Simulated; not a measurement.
# Rh(111) / 2 × (2 Zn(0001), 2 Rh(111)) / Rh(111): do interface resistances add?, part 2 of 2

Wanted: transmission through repeats of Rh(111) / 2 × (2 Zn(0001), 2 Rh(111)) / Rh(111).

unnamed code; plane-wave DFT, PBE, PAW files; ballistic transport by layer matching (Landauer), zero bias.

So far, transmission per spin nearest the Fermi level: step 2 (with 2 films) 0.480; step 3 (18 atoms, bilayers 3) 0.434.

## 4. With 4 films, bilayers 4

The stack now holds 4 films; the k-mesh follows the cell, and the energies span -0.27 to 0.27 eV.

System of this step: Rh(111) / 4 × (2 Zn(0001), 2 Rh(111)) / Rh(111). The cell holds 22 atoms: 14 Rh and 8 Zn. Cell: a = 2.689 Å, b = 2.689 Å, c = 50.194 Å, α = 91.5°, β = 88.5°, γ = 120.0°. It derives from Rh and Zn. Regions: lead, 8 atoms (8 Rh); films, 14 atoms (8 Zn and 6 Rh). The structure is stacked along c, and the current runs across the ab planes.

File input.yaml:

```yaml
crystal:
  lattice:
    - [2.6891977995, 0.0, 0.0]
    - [-1.3445988998, 2.3289136102, 0.0]
    - [1.3445988998, -0.7763045367, 50.1694877277]
  atoms:
    - { symbol: Rh, position: [0.9927056567, 0.0072943433, 0.02188303] }
    - { symbol: Rh, position: [0.3114503033, 0.6885496967, 0.06564909] }
    - { symbol: Rh, position: [0.63019495, 0.36980505, 0.1094151499] }
    - { symbol: Rh, position: [0.9489395967, 0.0510604033, 0.1531812099] }
    - { symbol: Zn, position: [0.2669103542, 0.7330896458, 0.1992689374] }
    - { symbol: Zn, position: [0.5841072225, 0.4158927775, 0.2476783325] }
    - { symbol: Rh, position: [0.90207798, 0.09792202, 0.29376606] }
    - { symbol: Rh, position: [0.2208226267, 0.7791773733, 0.3375321199] }
    - { symbol: Zn, position: [0.5387933842, 0.4612066158, 0.3836198475] }
    - { symbol: Zn, position: [0.8559902525, 0.1440097475, 0.4320292425] }
    - { symbol: Rh, position: [0.17396101, 0.82603899, 0.47811697] }
    - { symbol: Rh, position: [0.4927056567, 0.5072943433, 0.52188303] }
    - { symbol: Zn, position: [0.8106764142, 0.1893235858, 0.5679707575] }
    - { symbol: Zn, position: [0.1278732825, 0.8721267175, 0.6163801525] }
    - { symbol: Rh, position: [0.44584404, 0.55415596, 0.6624678801] }
    - { symbol: Rh, position: [0.7645886867, 0.2354113133, 0.70623394] }
    - { symbol: Zn, position: [0.0825594442, 0.9174405558, 0.7523216675] }
    - { symbol: Zn, position: [0.3997563125, 0.6002436875, 0.8007310626] }
    - { symbol: Rh, position: [0.71772707, 0.28227293, 0.8468187901] }
    - { symbol: Rh, position: [0.0364717166, 0.9635282834, 0.8905848501] }
    - { symbol: Rh, position: [0.3552163633, 0.6447836367, 0.93435091] }
    - { symbol: Rh, position: [0.67396101, 0.32603899, 0.97811697] }
kpoints:
  mp_grid: { grid: [16, 16, 1] }
hamiltonian:
  xc: pbe
scf:
  occupations: { method: fermi_dirac, width: 0.1 }
output:
  transmission:
    leads: [[0, 1]]
    kmesh: [32, 32]
    e_range: [-0.27, 0.27]
    de: 0.036
  write_potential: true
  write_density: true
  volumetric_format: npy
```

Run with:

```console
dft run input.yaml --threads 4 --pin off --max-ram 8192MiB --backend cpu --events-out ev --progress --plain --runs-dir out
```

Numbers of over 12 decimals in the logs are rounded to 6 here.

What it wrote:

```text
[...]
Crystal: 22 atoms, lattice volume = 314.207 Å³
Basis set: ecut = 420 eV, 6245 PW (Γ)
Bands: 201, of which v1, the nominal top of the filled ones, is band 167 counted from 1 (166 counted from 0)
Symmetry: 4 space group operations
k-points: 73 of 256
[...]
--- Transmission ---
  basis      : 55 plane waves across, 81 finite elements along
  points     : 273, standing for a mesh of 32 x 32
[...]
filled         : 10.4 meV under the level at which it is neutral
    channels       : 1.792969e0 a spin
[...]
slowest decay  : 0.0645 /Å at (0.4062, 0.1875)
  junction   : crystal 0 to crystal 0, 0.70 to 48.67 Å
    transmission   : 4.156151e-1 a spin
[...]
resistance     : 1.5067e-3 Ω µm² beyond half of each lead's own
[key lines of the parts left out:]
SCF converged after 10 iterations
Free energy (F): -116194.035438 eV
Fermi energy:    17.867870 eV
```

It took 6.6 min on 4 threads of Arm Neoverse V2, shared host; peak memory 3.5 GiB.

This step gave:

| Property | Result |
| --- | --- |
| free energy | -116194.0354 eV |
| energy at zero smearing | -116193.6428 eV |
| Fermi energy | 17.87 eV |
| step of the lead's potential | 8.9 meV |
| conductance of the junction | 5.11e14 S/m² |
| junction conductance per cell | 0.4132 G₀ |
| estimated errors of the junction's conductance | 0, 1, 6.6, 12, 0 % (energy step, band edges, k-mesh, leads' steps, distance from neutral) |
| area resistance that the stack adds (contact term taken off, spin by spin) | 1.507 fΩ m² |

Per spin. The transmission, zone mean by energy, zero at the Fermi level:

```
energy (eV)  transmission, zone mean
     -0.270                    0.447
     -0.234                    0.418
     -0.198                    0.449
     -0.162                    0.448
     -0.126                    0.458
     -0.090                    0.434
     -0.054                    0.409
     -0.018                    0.406
      0.018                    0.416
      0.054                    0.400
      0.090                    0.431
      0.126                    0.539
      0.162                    0.489
      0.198                    0.438
      0.234                    0.332
      0.270                    0.352
```

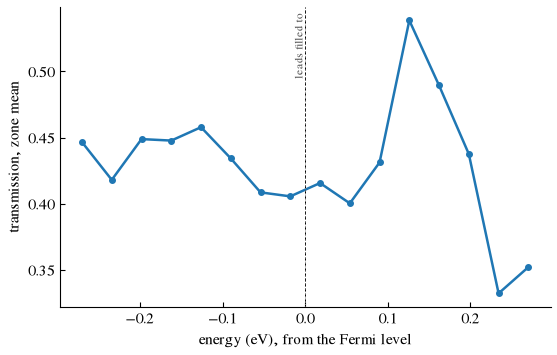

Transmission, zone mean, plotted against energy.

The conductance of the junction is 5.1e14 S/m², 5.2 % under the 5.4e14 S/m² of the last finished run, within the error estimates, leads' steps apart, of 6 and 6.6 %. The estimate from the leads' steps, 12 %, is larger still.

## 5. With 5 films, bilayers 5

The stack now holds 5 films; the k-mesh follows the cell, and the energies span -0.27 to 0.27 eV.

System of this step: Rh(111) / 5 × (2 Zn(0001), 2 Rh(111)) / Rh(111). The cell holds 26 atoms: 16 Rh and 10 Zn. Its edges and angles: a = 2.689 Å, b = 2.689 Å, c = 59.439 Å, α = 88.7°, β = 91.3°, γ = 120.0°. It derives from Rh and Zn. Regions: lead, 8 atoms (8 Rh); films, 18 atoms (10 Zn and 8 Rh). The structure is stacked along c, and the current runs across the ab planes.

File input.yaml:

```yaml
crystal:
  lattice:
    - [2.6891977995, 0.0, 0.0]
    - [-1.3445988998, 2.3289136102, 0.0]
    - [-1.3445988998, 0.7763045367, 59.4182784464]
  atoms:
    - { symbol: Rh, position: [0.0061589376, 0.9938410624, 0.0184768127] }
    - { symbol: Rh, position: [0.3518101461, 0.6481898539, 0.0554304382] }
    - { symbol: Rh, position: [0.6974613546, 0.3025386454, 0.0923840637] }
    - { symbol: Rh, position: [0.0431125631, 0.9568874369, 0.1293376892] }
    - { symbol: Zn, position: [0.3894172005, 0.6105827995, 0.1682516016] }
    - { symbol: Zn, position: [0.7363752669, 0.2636247331, 0.2091258008] }
    - { symbol: Rh, position: [0.0826799044, 0.9173200956, 0.2480397131] }
    - { symbol: Rh, position: [0.4283311129, 0.5716688871, 0.2849933386] }
    - { symbol: Zn, position: [0.7746357503, 0.2253642497, 0.323907251] }
    - { symbol: Zn, position: [0.1215938167, 0.8784061833, 0.3647814502] }
    - { symbol: Rh, position: [0.4678984542, 0.5321015458, 0.4036953625] }
    - { symbol: Rh, position: [0.8135496627, 0.1864503373, 0.440648988] }
    - { symbol: Zn, position: [0.1598543001, 0.8401456999, 0.4795629004] }
    - { symbol: Zn, position: [0.5068123665, 0.4931876335, 0.5204370996] }
    - { symbol: Rh, position: [0.853117004, 0.146882996, 0.559351012] }
    - { symbol: Rh, position: [0.1987682125, 0.8012317875, 0.5963046375] }
    - { symbol: Zn, position: [0.5450728499, 0.4549271501, 0.6352185498] }
    - { symbol: Zn, position: [0.8920309163, 0.1079690837, 0.676092749] }
    - { symbol: Rh, position: [0.2383355538, 0.7616644462, 0.7150066614] }
    - { symbol: Rh, position: [0.5839867623, 0.4160132377, 0.7519602869] }
    - { symbol: Zn, position: [0.9302913997, 0.0697086003, 0.7908741992] }
    - { symbol: Zn, position: [0.2772494661, 0.7227505339, 0.8317483984] }
    - { symbol: Rh, position: [0.6235541036, 0.3764458964, 0.8706623108] }
    - { symbol: Rh, position: [0.9692053121, 0.0307946879, 0.9076159363] }
    - { symbol: Rh, position: [0.3148565206, 0.6851434794, 0.9445695618] }
    - { symbol: Rh, position: [0.6605077291, 0.3394922709, 0.9815231873] }
kpoints:
  mp_grid: { grid: [16, 16, 1] }
hamiltonian:
  xc: pbe
scf:
  occupations: { method: fermi_dirac, width: 0.1 }
output:
  transmission:
    leads: [[0, 1]]
    kmesh: [32, 32]
    e_range: [-0.27, 0.27]
    de: 0.036
  write_potential: true
  write_density: true
  volumetric_format: npy
```

What it wrote:

```text
[...]
Crystal: 26 atoms, lattice volume = 372.131 Å³
Basis set: ecut = 420 eV, 7393 PW (Γ)
Bands: 236, of which v1, the nominal top of the filled ones, is band 196 counted from 1 (195 counted from 0)
Symmetry: 4 space group operations
k-points: 73 of 256
[...]
--- Transmission ---
  basis      : 55 plane waves across, 95 finite elements along
  points     : 273, standing for a mesh of 32 x 32
[...]
filled         : 10.4 meV under the level at which it is neutral
    channels       : 1.792969e0 a spin
[...]
slowest decay  : 0.0646 /Å at (0.4062, 0.1875)
  junction   : crystal 0 to crystal 0, 0.70 to 57.92 Å
    transmission   : 4.425968e-1 a spin
[...]
resistance     : 1.5091e-3 Ω µm² beyond half of each lead's own
[key lines of the parts left out:]
SCF converged after 10 iterations
Free energy (F): -135638.182115 eV
Fermi energy:    17.618305 eV
```

Elapsed: 12 min, on 4 threads; peak memory 4.7 GiB; 33 min of CPU time.

Numbers from this step:

| Item | Value |
| --- | --- |
| free energy | -135638.1821 eV |
| energy at zero smearing | -135637.7229 eV |
| Fermi energy | 17.62 eV |
| junction conductance per cell | 0.4127 G₀ |
| estimated errors of the junction's conductance | 1.7, 1.3, 6.8, 14.8, 0 % (energy step, band edges, k-mesh, leads' steps, distance from neutral) |
| area resistance that the stack adds (contact term taken off, spin by spin) | 1.509 fΩ m² |

Per spin. The transmission, zone mean by energy, zero at the Fermi level:

```
energy (eV)  transmission, zone mean
     -0.270                    0.410
     -0.234                    0.406
     -0.198                    0.433
     -0.162                    0.439
     -0.126                    0.454
     -0.090                    0.441
     -0.054                    0.409
     -0.018                    0.402
      0.018                    0.443
      0.054                    0.373
      0.090                    0.427
      0.126                    0.526
      0.162                    0.448
      0.198                    0.435
      0.234                    0.342
      0.270                    0.317
```

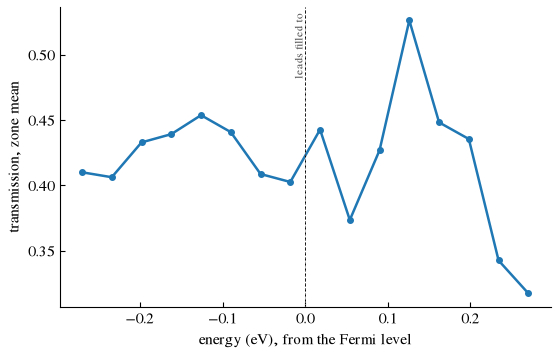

Transmission, zone mean against energy.

The conductance of the junction is 5.1e14 S/m², 0.12 % under the 5.1e14 S/m² of the last finished run, within the error estimates, leads' steps apart, of 6.6 and 6.8 %. The estimate from the leads' steps, 15 %, is larger still.

## 6. Cost and result by level

Times are for 4 threads of Arm Neoverse V2, shared host. Results by setting:

```
no.  bilayers  area resistance that the stack adds (contact term taken off, spin by spin) (fΩ m²)  conductance of the junction (S/m²)     time  memory (GiB)
  1         2                                                                               1.214                             6.01e14  7.1 min           1.6
  2         3                                                                               1.405                             5.39e14  1.9 min           1.6
  3         4                                                                               1.507                             5.11e14  6.6 min           3.5
  4         5                                                                               1.509                             5.11e14   12 min           4.7
```

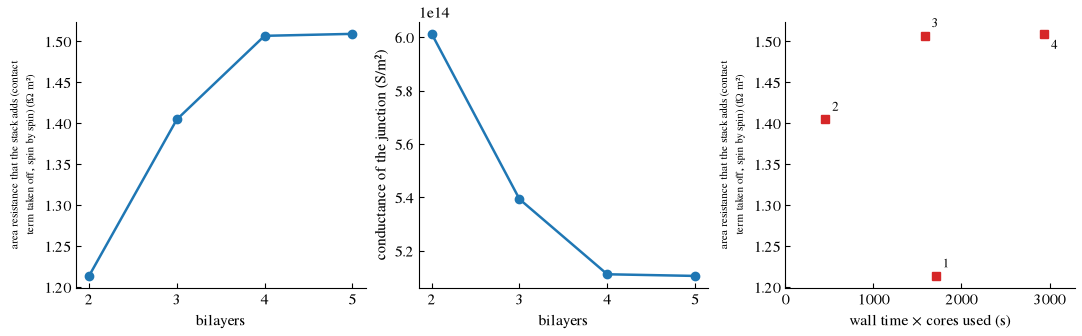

The series as plots; the last panel sets the first result against cost, with the runs numbered as in the table.

## 7. With 3 films

This step: plane-wave DFT, PBE, PAW files; ballistic transport by layer matching (Landauer), zero bias; changed: scf.occupations = {"method": "fixed"}, scf.max_iter = 100.

System of this step: Rh(111) / 3 × (2 Zn(0001), 2 Rh(111)) / Rh(111). The cell holds 18 atoms: 12 Rh and 6 Zn. Its edges and angles: a = 2.689 Å, b = 2.689 Å, c = 40.921 Å, α = 90.0°, β = 90.0°, γ = 120.0°. It derives from Rh and Zn. Regions: lead, 8 atoms (8 Rh); films, 10 atoms (6 Zn and 4 Rh). The structure is stacked along c, and the current runs across the ab planes.

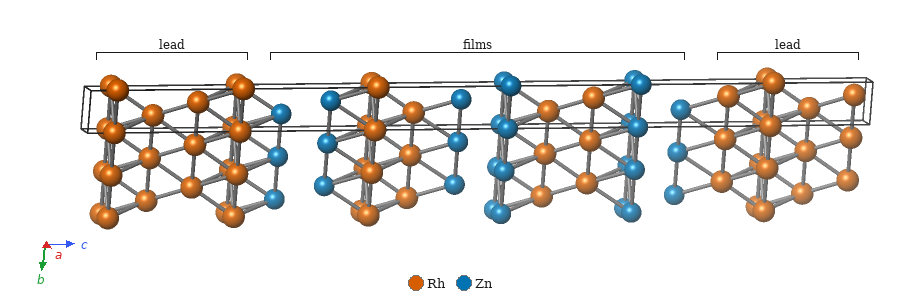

The cell of this step (rhodium orange, zinc blue). 1×3×1 cells are drawn. Some periodic images of atoms are drawn too.

File input.yaml:

```yaml
crystal:
  lattice:
    - [2.6891977995, 0.0, 0.0]
    - [-1.3445988998, 2.3289136102, 0.0]
    - [0.0, 0.0, 40.9206970089]
  atoms:
    - { symbol: Rh, position: [0.0, 0.0, 0.0268289762] }
    - { symbol: Rh, position: [0.3333333333, 0.6666666667, 0.0804869285] }
    - { symbol: Rh, position: [0.6666666667, 0.3333333333, 0.1341448808] }
    - { symbol: Rh, position: [0.0, 0.0, 0.1878028331] }
    - { symbol: Zn, position: [0.3333333333, 0.6666666667, 0.2443071903] }
    - { symbol: Zn, position: [0.6666666667, 0.3333333333, 0.3036579523] }
    - { symbol: Rh, position: [0.0, 0.0, 0.3601623095] }
    - { symbol: Rh, position: [0.3333333333, 0.6666666667, 0.4138202618] }
    - { symbol: Zn, position: [0.6666666667, 0.3333333333, 0.470324619] }
    - { symbol: Zn, position: [0.0, 0.0, 0.529675381] }
    - { symbol: Rh, position: [0.3333333333, 0.6666666667, 0.5861797382] }
    - { symbol: Rh, position: [0.6666666667, 0.3333333333, 0.6398376905] }
    - { symbol: Zn, position: [0.0, 0.0, 0.6963420477] }
    - { symbol: Zn, position: [0.3333333333, 0.6666666667, 0.7556928097] }
    - { symbol: Rh, position: [0.6666666667, 0.3333333333, 0.8121971669] }
    - { symbol: Rh, position: [0.0, 0.0, 0.8658551192] }
    - { symbol: Rh, position: [0.3333333333, 0.6666666667, 0.9195130715] }
    - { symbol: Rh, position: [0.6666666667, 0.3333333333, 0.9731710238] }
kpoints:
  mp_grid: { grid: [16, 16, 1] }
hamiltonian:
  xc: pbe
scf:
  occupations: { method: fixed }
  max_iter: 100
output:
  transmission:
    leads: [[0, 1]]
    kmesh: [32, 32]
    e_range: [-0.27, 0.27]
    de: 0.036
  write_potential: true
  write_density: true
  volumetric_format: npy
```

What it wrote:

```text
Engine: dft, aarch64-unknown-linux-gnu
Pseudopotentials: kind: paw
Pseudopotential: Rh, paw, valence charge 17, recommended cutoff 420 eV (normal), Rh.paw
Pseudopotential: Zn, paw, valence charge 12, recommended cutoff 420 eV (normal), Zn.paw
Functional definition: PBE
  parameter kappa = 0.804
  parameter beta = 0.066725
  exchange = pbe_x(kappa = kappa, mu = beta*pi^2/3)
  correlation = pbe_c(beta = beta)
Crystal: 18 atoms, lattice volume = 256.283 Å³
Basis set: ecut = 420 eV, 5099 PW (Γ)
Bands: 166, of which v1, the nominal top of the filled ones, is band 138 counted from 1 (137 counted from 0)
Symmetry: 12 space group operations
Space group: P-3m1 (ITA 164), of the structure as read, at distance tolerance 6.4e-5 Å
k-points: 30 of 256
Non-local potential: Rh, projectors of the file, l = 0: 3, l = 1: 2, l = 2: 2, l = 3: 1
Non-local potential: Zn, projectors of the file, l = 0: 2, l = 1: 2, l = 2: 3, l = 3: 1
PAW form: soft (Blöchl's): semilocal exchange-correlation on the pseudo side does not see the compensation charge
PAW one-centre angular grid: Rh, 590 points (default); XC on 64 Gauss nodes
PAW one-centre angular grid: Zn, 590 points (default); XC on 64 Gauss nodes
Initial density: superposition of atomic densities (neutral atoms: chi_scale 0, normalization atom), corrected by the library's trained network
Initial wavefunctions: pseudopotential atomic-orbital guess
Functional: x = pbe(κ = 0.804, μ = 0.219515), c = pbe(β = 0.066725)
SCF iter   1: F=—  HF=-96745.616347 eV  |F-HF|=—  |Δ(HF+E_count)|=         —  Δρ=2.87e-2  dr2=5.77e0  ethr=1.77e-3  ⟨swp⟩=4.3  Hψ=14920  notcnv=0  defer=663
preconditioner: auto → Resta (q_TF=auto, 2.762 Å⁻¹)  ε∞=13.5  [insulator: Δε(μ)=0.002 eV  Ē_g=8.814 eV  n_scr=76 (ndim 8)  ℏωp=31.1 eV  f_vac=0.000  ε∞_Penn≈13.5]
SCF iter   2: F=—  HF=-96749.145975 eV  |F-HF|=—  |Δ(HF+E_count)|=    3.53e0  Δρ=1.03e-1  dr2=1.72e3  ethr=1.77e-3  ⟨swp⟩=2.0  Hψ=5881  notcnv=0  defer=689  recentre
SCF iter   3: F=—  HF=-96745.629984 eV  |F-HF|=—  |Δ(HF+E_count)|=    3.52e0  Δρ=3.07e-2  dr2=6.39e1  ethr=1.77e-3  ⟨swp⟩=2.7  Hψ=9498  notcnv=0  defer=656
SCF iter   4: F=—  HF=-96745.527511 eV  |F-HF|=—  |Δ(HF+E_count)|=   1.02e-1  Δρ=2.11e-2  dr2=3.77e0  ethr=1.77e-3  ⟨swp⟩=1.1  Hψ=4965  notcnv=0  defer=596
SCF iter   5: F=—  HF=-96745.501854 eV  |F-HF|=—  |Δ(HF+E_count)|=   2.57e-2  Δρ=1.87e-2  dr2=6.79e-1  ethr=1.36e-3  ⟨swp⟩=1.0  Hψ=4867  notcnv=0  defer=600
SCF iter   6: F=—  HF=-96745.466836 eV  |F-HF|=—  |Δ(HF+E_count)|=   3.50e-2  Δρ=1.37e-2  dr2=4.73e-1  ethr=2.46e-4  ⟨swp⟩=1.1  Hψ=4640  notcnv=0  defer=622
SCF iter   7: F=—  HF=-96745.449768 eV  |F-HF|=—  |Δ(HF+E_count)|=   1.71e-2  Δρ=9.41e-3  dr2=1.84e0  ethr=1.71e-4  ⟨swp⟩=2.0  Hψ=4820  notcnv=0  defer=748  recentre
[...]
SCF iter  21: F=—  HF=-96745.436432 eV  |F-HF|=—  |Δ(HF+E_count)|=   1.99e-6  Δρ=4.35e-5  dr2=5.23e-5  ethr=2.24e-8  ⟨swp⟩=1.7  Hψ=4527  notcnv=0  defer=616
SCF iter  22: F=—  HF=-96745.436432 eV  |F-HF|=—  |Δ(HF+E_count)|=   3.06e-7  Δρ=1.83e-5  dr2=2.06e-6  ethr=1.90e-8  ⟨swp⟩=1.0  Hψ=4364  notcnv=0  defer=616
SCF iter  23: F=—  HF=-96745.436432 eV  |F-HF|=—  |Δ(HF+E_count)|=   3.46e-9  Δρ=1.28e-5  dr2=6.31e-7  ethr=7.48e-10  ⟨swp⟩=1.1  Hψ=4373  notcnv=0  defer=616
SCF iter  24: F=—  HF=-96745.436432 eV  |F-HF|=—  |Δ(HF+E_count)|=   3.18e-8  Δρ=1.27e-5  dr2=2.99e-6  ethr=2.29e-10  ⟨swp⟩=1.9  Hψ=4610  notcnv=0  defer=616  recentre
SCF iter  25: F=—  HF=-96745.436432 eV  |F-HF|=—  |Δ(HF+E_count)|=   1.38e-8  Δρ=7.53e-6  dr2=5.13e-7  ethr=2.29e-10  ⟨swp⟩=1.8  Hψ=4636  notcnv=0  defer=616
SCF iter  26: F=-96745.436432 eV  HF=-96745.436432 eV  |F-HF|=7.22e-8  |Δ(HF+E_count)|=   4.50e-9  Δρ=4.96e-6  dr2=9.02e-8  ethr=3.62e-11  ⟨swp⟩=7.4  Hψ=16749  notcnv=0
WARN: a fill by count may have filled part of one level: at k-index 0 the highest filled band, 17.259298 eV, and the lowest empty band, 17.259473 eV, stand 1.742e-4 eV apart, within the solve's uncertainty, 3.162e-4 eV. If they are one level, whatever splits it, however little, can move the result. A smearing (`scf.occupations.method` with a `width`) well over the split that the run's distortions make, where the deck [...]
SCF 1 converged in 26 iterations: F = -96745.436432 eV  dr2 = 9.02e-8
[...]
WARN: output.transmission: not made: transmission: the occupations are fixed, or their smearing has no width, and the bands show no gap above the filled ones: solve more bands, or use a smearing of finite width. The run goes on to what it still can, and will not end as completed
SCF converged after 26 iterations
Free energy (F): -96745.436432 eV
Harris-Foulkes:  -96745.436432 eV  (|F-HF|=7.22e-8)
Internal energy: -96745.436432 eV  (E = F + TS)
E sigma→0 (E₀):  -96745.436432 eV
Fermi energy:    18.983637 eV
--- Per-component energies (eV) ---
  E_band       = -1018.186016
  E_kinetic    = 7671.166867
  E_local      = -50913.008521  (includes V_loc(G=0)·N_el)
  E_nonlocal   = 7928.923097
  E_hartree    = 21782.018117
  E_xc         = -3488.670765
  E_vxc        = -3658.069401  (∫ρ·V_xc dr)
  E_paw        = -53996.942619  (= ΣΔE_a)
  E_vpaw       = -5611.241170  (= ΣTr[D̂ρ^β])
  E_aug_tail   = 0.008215  (compensation charges beyond the density's cutoff)
  E_ewald      = -25728.930824
  E_smearing   = -0.000000  (= −TS)
  E_closure    = 0.000000  (closes the sum)
  Σ components = -96745.436432   (vs F -96745.436432, Δ=0.00e0)
--- Band table (eV; the first three rows and the last of 30) ---
  k-point 0: bands = [... 134 lower, 17.2470, 17.2470, 17.2593, 17.2593, 17.2595, 17.2595, 17.3399, 17.3420, ... 24 higher]
  k-point 1: bands = [... 134 lower, 17.1461, 17.1825, 17.2183, 17.2186, 17.2356, 17.2746, 17.2998, 17.4025, ... 24 higher]
  k-point 2: bands = [... 134 lower, 16.9548, 17.0042, 17.0099, 17.1272, 17.1275, 17.2085, 17.2723, 17.2934, ... 24 higher]
  k-point 29: bands = [... 134 lower, 18.4999, 18.5552, 18.5633, 18.6777, 18.7239, 18.7594, 18.8045, 19.9533, ... 24 higher]
Error: transmission: the occupations are fixed, or their smearing has no width, and the bands show no gap above the filled ones: solve more bands, or use a smearing of finite width
```

Elapsed: 42 s, on 4 threads; peak memory 1.6 GiB.

The run ended with an error after its SCF cycle had converged; no result of it is taken.

The program's message: “Error: transmission: the occupations are fixed, or their smearing has no width, and the bands show no gap above the filled ones: solve more bands, or use a smearing of finite width”

The fault put into the input: fixed occupations whatever the gap (scf.occupations = {"method": "fixed"}).

## 8. Summary of results

```
area resistance, 2 films : 1.21 fΩ m²
area resistance, 3 films : 1.40 fΩ m²
area resistance, 4 films : 1.51 fΩ m²
area resistance, 5 films : 1.51 fΩ m²
```

In words: The stack adds 1.2 fΩ m² with 2 films and 1.5 fΩ m² with 5. From 3 films on no step exceeds the two runs' error estimates together, so further interfaces add little that these runs resolve. Atoms sit on ideal sites and aren't relaxed. The program's estimate of the error from the leads' steps alone runs to 1355 %, although the steps are small; only longer leads would test it. Zn(0001) is stretched by 0.92 % in plane to fit Rh(111), at its own atomic volume.

[Logs are printed without paths, hosts, clocks, repeated set-up lines and the standing remarks that a program may print on its own settings, such as how far it seeks lower states.]

[Hosts, paths, dates, database ids (printed as entryN), source tags and the programs' standing remarks are cut or masked in the printed files.]
